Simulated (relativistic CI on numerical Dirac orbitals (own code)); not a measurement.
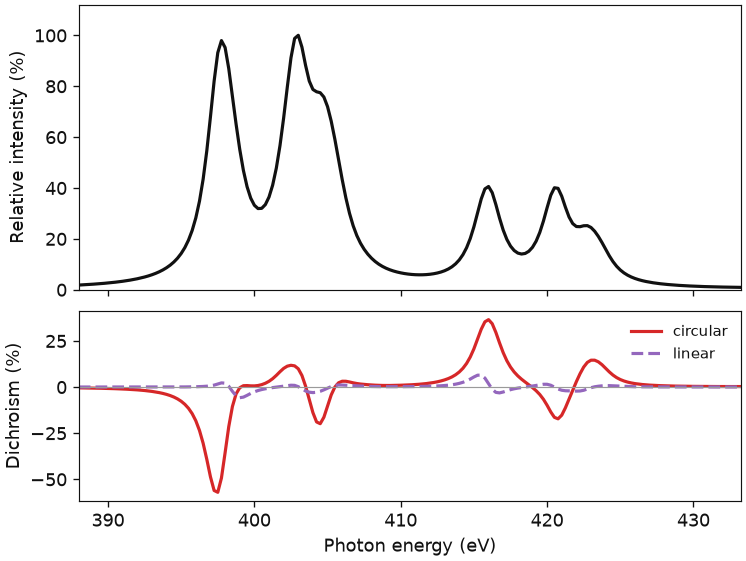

Computed core-level spectrum (absorption) of an ion of charge +3 in a field of Oh symmetry with 10Dq = 58,600 cm⁻¹. Multiplet model: relativistic Dirac–Coulomb–Breit theory, one configuration a step, Slater integrals scaled by 1, 10 K, Voigt broadening (Lorentzian 2 eV, Gaussian 0.4 eV full widths), computed with a radial Dirac CI code. Dichroism is for the ground state at zero temperature, magnetised by an exchange field of 10 meV on Sz (linear: z less the mean of x and y).

Q: Identify the element and the shell or line.

A: M₂,₃ X-ray absorption of Mo³⁺, initial configuration [Kr] 4d³. The main maxima lie at 397.8 eV (98), 402.9 eV (100), 415.9 eV (41) and 420.6 eV (40), heights in % of the largest; the centroid is at 406.2 eV. The lower edge holds 0.72 of the intensity (branching ratio, edges parted at 411 eV, split at the minimum of the curve and uncertain by about 0.02), and the core spin-orbit splitting of the orbitals is 17.9 eV. The ground state has S = 1.50. The circular dichroism (Δm = −1 less Δm = +1) is largest at 397.5 eV, −57 % of the isotropic maximum; its integrals over the lower and upper edge are −0.036 and 0.033 of the sum over the three polarisations. The magnetised ground state has ⟨Lz⟩ = 0.05 and ⟨Sz⟩ = −1.50.

Caveat: free-ion energies, so absolute edge positions are off by a few eV from solids.
